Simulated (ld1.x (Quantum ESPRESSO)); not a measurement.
Sm: pseudopotential generation

- system: samarium (Sm, Z = 62), core [Kr] 4d10, reference valence 4f6 5s2 5p6 5d0 6s1 6p0 (an ion of charge +1), valence charge 16.
- method: RRKJ potential, revPBE, fully relativistic, made with ld1.x (Quantum ESPRESSO) 7.5

**What the run reported**

```tsv
quantity	value
outcome	ended with an error
hardware	1 CPU thread, shared host
```

**Diagnosis**

The generator stopped with the message “compute_phi: phi has nodes before r_c”. In words: the RRKJ expansion in Bessel functions gave a pseudo-wave with a node inside its radius.

**The input**
```
 &input
   title='Sm', zed=62., rel=2, dft='REVPBE', iswitch=3,
   config='[Xe] 4f6 5d0 6s1 6p0', rel_dist='average',
   nld=7, rlderiv=2.35, eminld=-6.0, emaxld=5.0, deld=0.02
 /
 &inputp
   pseudotype=2, tm=.false., rho0=0.01, lloc=2,
   nlcc=.true., new_core_ps=.true., rcore=0.55,
   file_pseudopw='Sm.UPF', file_wfcaegen='ae.wfc', file_wfcncgen='nc.wfc', file_beta='beta', file_chi='chi'
 /
4
5S  1  0   2.00   0.00  1.35  1.35  0.0
5P  2  1   6.00   0.00  1.70  1.70  0.0
4F  4  3   6.00   0.00  1.10  1.10  0.0
5D  3  2   0.00   0.00  2.15  2.15  0.0
 &test
   configts(1)='4f6 5s2 5p6 5d0 6s1 6p0'
 /
```

Command:
```bash
ld1.x < Sm.in > Sm.out
```

**Log**
```
     Program LD1 v.7.5
     --------------------------- All-electron run ----------------------------

     Sm
     dirac relativistic calculation

     atomic number is 62.00
     dft =REVPBE   lsd =0 sic =0 latt =0  beta=0.20 tr2=1.0E-14
     Exchange-correlation= REVPBE
                           (   1   4   4   4   0   0   0)
     mesh =1259 r(mesh) =  99.27220 a.u. xmin = -7.00 dx = 0.01250
     1 Ry =  13.60569312 eV, c = 137.03599908

     n l j   nl                  e(Ry)          e(Ha)          e(eV)
     Spin orbit split results
     1 0 0.5 1S 1( 2.00)     -3428.0833     -1714.0416    -46641.4487
     2 0 0.5 2S 1( 2.00)      -560.2846      -280.1423     -7623.0608
     2 1 0.5 2P 1( 2.00)      -531.0174      -265.5087     -7224.8605
     2 1 1.5 2P 1( 4.00)      -486.7102      -243.3551     -6622.0299
     3 0 0.5 3S 1( 2.00)      -123.1032       -61.5516     -1674.9048
     3 1 0.5 3P 1( 2.00)      -110.5250       -55.2625     -1503.7691
     3 1 1.5 3P 1( 4.00)      -101.5521       -50.7761     -1381.6867
     4 0 0.5 4S 1( 2.00)       -24.8201       -12.4101      -337.6949
     4 1 0.5 4P 1( 2.00)       -19.9991        -9.9995      -272.1015
     4 1 1.5 4P 1( 4.00)       -18.0312        -9.0156      -245.3274
     3 2 1.5 3D 1( 4.00)       -79.7735       -39.8867     -1085.3733
     3 2 2.5 3D 1( 6.00)       -77.8248       -38.9124     -1058.8610
     5 0 0.5 5S 1( 2.00)        -3.6255        -1.8127       -49.3270
     5 1 0.5 5P 1( 2.00)        -2.3385        -1.1692       -31.8166
     5 1 1.5 5P 1( 4.00)        -2.0792        -1.0396       -28.2887
     4 2 1.5 4D 1( 4.00)       -10.1063        -5.0531      -137.5030
     4 2 2.5 4D 1( 6.00)        -9.7548        -4.8774      -132.7204
     4 3 2.5 4F 1( 2.57)        -0.6473        -0.3237        -8.8074
     4 3 3.5 4F 1( 3.43)        -0.6075        -0.3038        -8.2657
     5 2 1.5 5D 1( 0.00)        -0.5328        -0.2664        -7.2491
     5 2 2.5 5D 1( 0.00)        -0.5158        -0.2579        -7.0174
     6 0 0.5 6S 1( 1.00)        -0.6097        -0.3049        -8.2954
     6 1 0.5 6P 1( 0.00)        -0.4013        -0.2007        -5.4605
     6 1 1.5 6P 1( 0.00)        -0.3791        -0.1895        -5.1576
     Averaged results
     1 0     1S 1( 2.00)     -3428.0833     -1714.0416    -46641.4487
     2 0     2S 1( 2.00)      -560.2846      -280.1423     -7623.0608
     2 1     2P 1( 6.00)      -501.4793      -250.7396     -6822.9734
     3 0     3S 1( 2.00)      -123.1032       -61.5516     -1674.9048
     3 1     3P 1( 6.00)      -104.5431       -52.2715     -1422.3809
     4 0     4S 1( 2.00)       -24.8201       -12.4101      -337.6949
     4 1     4P 1( 6.00)       -18.6872        -9.3436      -254.2521
     3 2     3D 1(10.00)       -78.6043       -39.3021     -1069.4659
     5 0     5S 1( 2.00)        -3.6255        -1.8127       -49.3270
     5 1     5P 1( 6.00)        -2.1656        -1.0828       -29.4647
     4 2     4D 1(10.00)        -9.8954        -4.9477      -134.6334
     4 3     4F 1( 6.00)        -0.6246        -0.3123        -8.4978
     5 2     5D 1( 0.00)        -0.5226        -0.2613        -7.1101
     6 0     6S 1( 1.00)        -0.6097        -0.3049        -8.2954
     6 1     6P 1( 0.00)        -0.3865        -0.1932        -5.2586

     final scf error:  4.7E-15 reached in  26 iterations

     Etot =  -20869.161298 Ry,  -10434.580649 Ha, -283939.404353 eV

     Ekin =   22631.341041 Ry,   11315.670520 Ha,  307915.081162 eV
     Encl =  -51110.568584 Ry,  -25555.284292 Ha, -695394.711498 eV
     Eh   =    8083.128590 Ry,    4041.564295 Ha,  109976.567070 eV
     Exc  =    -473.062344 Ry,    -236.531172 Ha,   -6436.341086 eV

     normalization and overlap integrals

     s(1S/1S) =  1.000000  <r> =   0.0227  <r2> =    0.0007  r(max) =   0.0144
     s(2S/2S) =  1.000000  <r> =   0.0965  <r2> =    0.0110  r(max) =   0.0819
     s(2P/2P) =  1.000000  <r> =   0.0807  <r2> =    0.0080  r(max) =   0.0630
     s(2P/2P) =  1.000000  <r> =   0.0874  <r2> =    0.0093  r(max) =   0.0679
     s(3S/3S) =  1.000000  <r> =   0.2545  <r2> =    0.0741  r(max) =   0.2341
     s(3P/3P) =  1.000000  <r> =   0.2442  <r2> =    0.0693  r(max) =   0.2199
     s(3P/3P) =  1.000000  <r> =   0.2569  <r2> =    0.0765  r(max) =   0.2341
     s(4S/4S) =  1.000000  <r> =   0.5791  <r2> =    0.3787  r(max) =   0.5408
     s(4P/4P) =  1.000000  <r> =   0.5933  <r2> =    0.4006  r(max) =   0.5476
     s(4P/4P) =  1.000000  <r> =   0.6222  <r2> =    0.4404  r(max) =   0.5686
     s(3D/3D) =  1.000000  <r> =   0.2286  <r2> =    0.0616  r(max) =   0.1869
     s(3D/3D) =  1.000000  <r> =   0.2326  <r2> =    0.0636  r(max) =   0.1893
     s(5S/5S) =  1.000000  <r> =   1.4106  <r2> =    2.2392  r(max) =   1.2654
     s(5P/5P) =  1.000000  <r> =   1.5913  <r2> =    2.8764  r(max) =   1.3811
     s(5P/5P) =  1.000000  <r> =   1.6856  <r2> =    3.2294  r(max) =   1.4519
     s(4D/4D) =  1.000000  <r> =   0.6648  <r2> =    0.5132  r(max) =   0.5830
     s(4D/4D) =  1.000000  <r> =   0.6751  <r2> =    0.5292  r(max) =   0.5903
     s(4F/4F) =  1.000000  <r> =   0.9961  <r2> =    1.3656  r(max) =   0.6129
     s(4F/4F) =  1.000000  <r> =   1.0150  <r2> =    1.4281  r(max) =   0.6129
     s(5D/5D) =  1.000000  <r> =   2.7893  <r2> =    9.3449  r(max) =   2.0603
     s(5D/5D) =  1.000000  <r> =   2.8600  <r2> =    9.8256  r(max) =   2.1125
     s(6S/6S) =  1.000000  <r> =   3.9374  <r2> =   17.4464  r(max) =   3.4396
     s(6P/6P) =  1.000000  <r> =   4.9101  <r2> =   27.1693  r(max) =   4.2540
     s(6P/6P) =  1.000000  <r> =   5.1441  <r2> =   29.7679  r(max) =   4.4721

     ------------------------ End of All-electron run ------------------------

     --------------------- Generating NC pseudopotential ---------------------

      Generating local pot.: lloc=2, j= 1.50, matching radius rcloc =   2.1500

      Generating local pot.: lloc=2, j= 2.50, matching radius rcloc =   2.1500

      Computing core charge for nlcc:

       r > 0.55 : true rho core
      Core charge pseudized with two Bessel functions
      Integrated core pseudo-charge :  22.13

     Fully relativistic calculation: |psi|^2

     Wfc 5S LC norm =  0.99976087 SC norm =  0.00023818 missing  0.00000095

     Wfc 5P LC norm =  0.99981265 SC norm =  0.00018680 missing  0.00000055

     Wfc 5P LC norm =  0.99983227 SC norm =  0.00016443 missing  0.00000330

     Wfc 4F LC norm =  0.99956183 SC norm =  0.00043816 missing  0.00000002

     Wfc 4F LC norm =  0.99957138 SC norm =  0.00042702 missing  0.00000160

      Wfc   5S  rcut= 1.347  Estimated cut-off energy=       25.32 Ry
      Using 4 Bessel functions for this wfc, rho(0) = 0.010
      This function has    0 nodes for 0 < r <    1.347

      Wfc   5P  rcut= 1.687  Estimated cut-off energy=       62.39 Ry
     l=   1 Node at 0.08294029
      This function has    1 nodes for 0 < r <    1.687

 %%%%%%%%%%%%%%%%%%%%%%%%%%%%%%%%%%%%%%%%%%%%%%%%%%%%%%%%%%%%%%%%%%%%%%%%%%%%%%
     Error in routine compute_phi (1):
     phi has nodes before r_c
 %%%%%%%%%%%%%%%%%%%%%%%%%%%%%%%%%%%%%%%%%%%%%%%%%%%%%%%%%%%%%%%%%%%%%%%%%%%%%%

     stopping ...
```

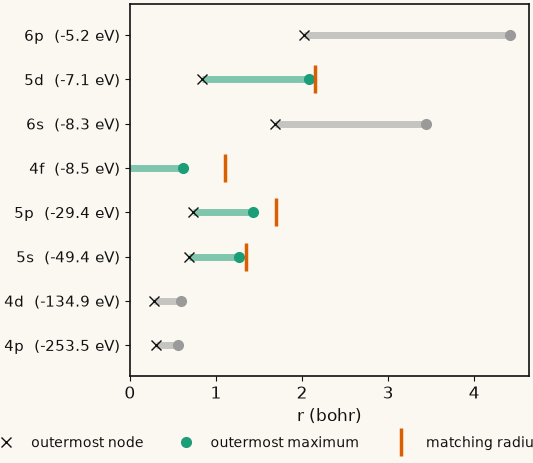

Figure 1. Outer shells of the all-electron reference atom: each bar runs from the outermost node (or the nucleus) to the outermost maximum of u(r); the tick is the radius chosen for the pseudo-wave. Shells without a tick have no pseudo-wave of their own. Levels, nodes and maxima are from ld1.x, scalar-relativistic.

- Radii against the shells: 5s: 1.35 bohr, outside the maximum; 5p: 1.70 bohr, outside the maximum; 4f: 1.10 bohr, outside the maximum; 5d: 2.15 bohr, outside the maximum.

Timing: the run behind this lasted 0.16 s of wall time on one thread (processor not recorded).
